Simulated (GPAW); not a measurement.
# Polarising Li/Pd(100) with a field along the normal

The dipole of the cell at several fields, atoms fixed. What does the strongest field give, and what length does the slope stand for?

**Method.** GPAW 26.7.0, plane waves (400 eV), PAW setups, PBE, 11×11 mesh, a dipole layer in the vacuum; geometry relaxed without an applied field with GPAW. The cell's area is 7.57 Å², and e/ε0 = 180.95 V Å.

What came out, but for one run:

| field (V/Å) | dipole (e Å) |
| --- | --- |
| −0.2 | −0.0270 |
| −0.1 | 0.0230 |
| −0.05 | 0.0480 |
| 0.05 | 0.0979 |
| 0.1 | 0.1227 |
| 0.2 | ? |

To predict: What is the dipole at 0.2 V/Å?

A: A line through the 5 points has the slope α = 0.499 e Å per V/Å and the intercept p₀ = 0.0729 e Å (r.m.s. residual 6.7e−05). At 0.2 V/Å it gives p = 0.0729 + 0.499 × 0.2 = 0.1727 e Å; the run gives 0.1722 e Å, so the response stays linear to 0.5 % of the induced part. Dividing by ε0 and the area: α/(ε0 A) = 0.499 × 180.95 / 7.57 = 11.94 Å, against 8.03 Å between the outer nuclei.

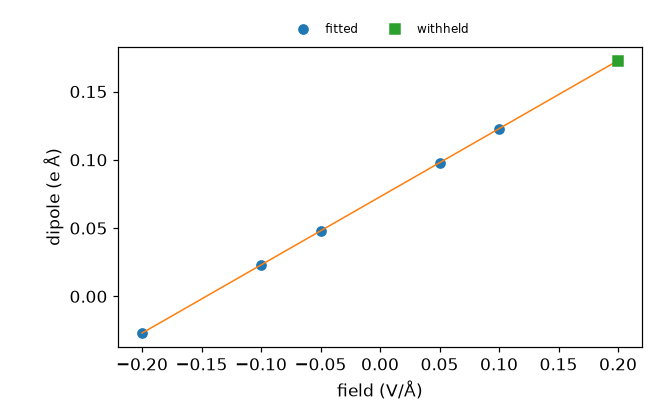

The line and the withheld run.

**Limits.** This is the electronic response alone; ions that move would add to it in polar layers. No run was spin-polarised, so magnetic states weren't tested.

Wall times in the study that this comes from, which may hold more runs than are used here (GPAW, PBE, LiPd4, 5 atoms, k-mesh 11×11, cutoff 400 eV), all on 1 thread of Arm Neoverse V1, shared host:

| run | runs | wall time |
| --- | --- | --- |
| relaxation | 1 | 72 min |
| whole script | 7 | 7.5 to 22 min each |
